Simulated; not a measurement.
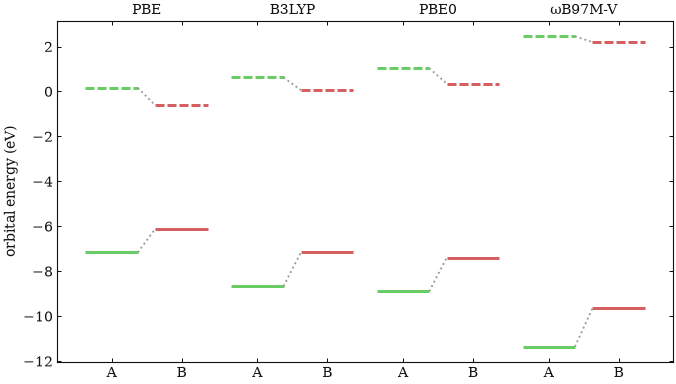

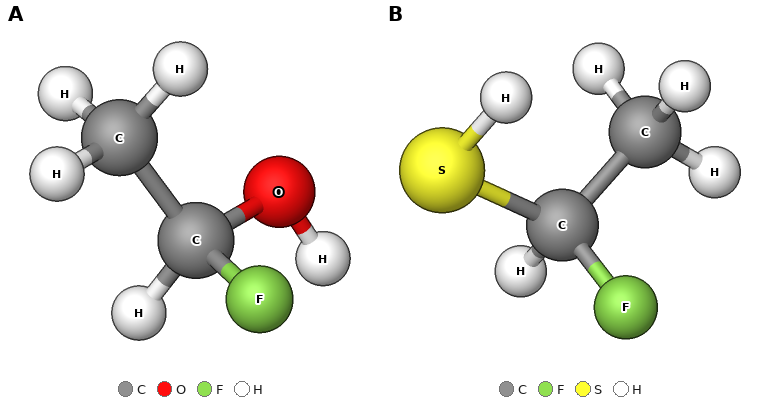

One change: A, C₂H₅FO (SMILES C[C@@H](O)F), becomes B, C₂H₅FS (SMILES C[C@@H](F)S). OH on C is replaced by SH. HOMO (solid) and LUMO (dashed) computed in def2-TZVPP at PBE0-D4/def2-TZVP geometries, both minima by their frequencies, gas phase. Empty levels above zero depend strongly on the basis.

What does the change do to HOMO and LUMO?

Answer. PBE: the HOMO rises by 1.06 eV, the LUMO falls by 0.78 eV, and the separation goes from 7.32 to 5.49 eV. B3LYP: the HOMO rises by 1.52 eV, the LUMO falls by 0.57 eV, and the separation goes from 9.29 to 7.20 eV. PBE0: the HOMO rises by 1.50 eV, the LUMO falls by 0.69 eV, and the separation goes from 9.93 to 7.74 eV. ωB97M-V: the HOMO rises by 1.70 eV, the LUMO falls by 0.26 eV, and the separation goes from 13.81 to 11.85 eV.

Do the functionals agree on the effect?

Answer. They agree on the direction for both levels; the HOMO shift lies between 1.06 and 1.70 eV and the LUMO shift between −0.78 and −0.26 eV, while the separations themselves differ by up to 6.5 eV between functionals.
